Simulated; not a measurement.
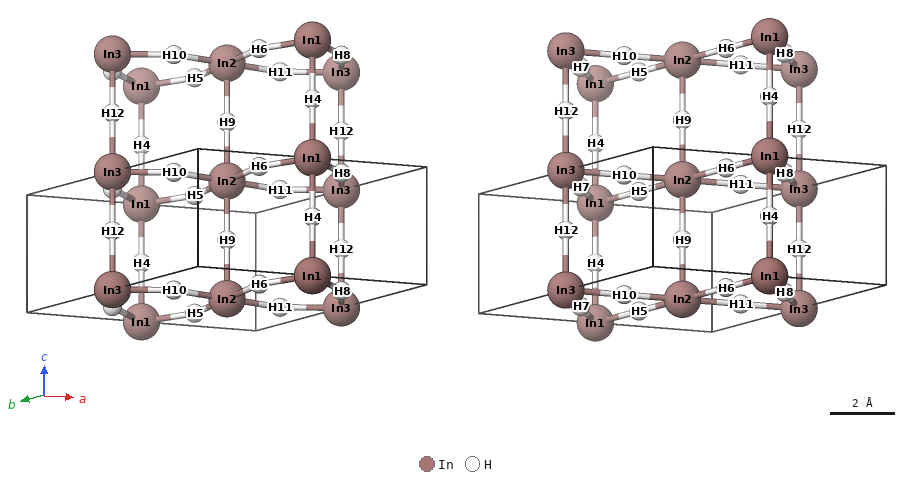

Two geometries of solid InH$_{3}$ (a generated structure, set up in P6/mmm) (coarse preliminary run), drawn at one scale. One is the start of a relaxation, the other its converged end. A ball-and-stick model of the cell of the calculation, repeated 1 × 1 × 2 with one cell outlined, seen from a free direction.

Method: DFT PBE, scalar-relativistic, plane waves, PAW. Set-up: plane-wave cutoff 420 eV; k-point mesh 3 × 3 × 4; occupations gaussian; smearing width 0.1 eV; no spin polarisation; cell and atoms relaxed; force threshold 0.04 eV/Å; at most 70 steps.

Q: Which one is relaxed?

A: The left one is the relaxed one. The largest moves relative to the cell, 0.47 Å, are those of H5, H6, H7, H8, H10 and H11. H8 goes along [1 −1 0]. In stays in place. The volume changes by −5.1 %, with a = b 7.652 → 7.510 Å (−1.9 %), c 3.927 → 3.868 Å (−1.5 %). Near-neighbour distances that change, for instance: In1–H4 1.964 → 1.934 Å, In1–H5 1.913 → 1.936 Å. Among the angles between lasting bonds that change: H5–In1–H8 120.0° → 91.7°, In1–H6–In2 180.0° → 151.7°, H5–In1–H7 60.0° → 88.3°. The space group stays P6/mmm (No. 191). After 3 accepted moves (4 points after the start) the energy has fallen by 104 meV per atom. The largest force component goes from 0.86 to 0.0013 eV/Å. Pressure: 0.97 GPa at the start and −0.17 GPa at the end. At 1 point the geometry stayed and the basis and grid were re-selected for the new cell (energy shift of 0.6 meV per atom at most each time).

Limits of the set-up: the k-point mesh is coarse for a cell with partly filled bands.

The PBE cell relaxation behind this (12 atoms in its input) took 20 s of wall time on one thread of Arm Neoverse V1, with a peak memory of 0.42 GiB. The command was `dft run input.yaml --threads 1 --pin off --max-ram 2560MiB --backend cpu --events-out ev --progress --plain --runs-dir out`. The host was shared, and the program was a development build.
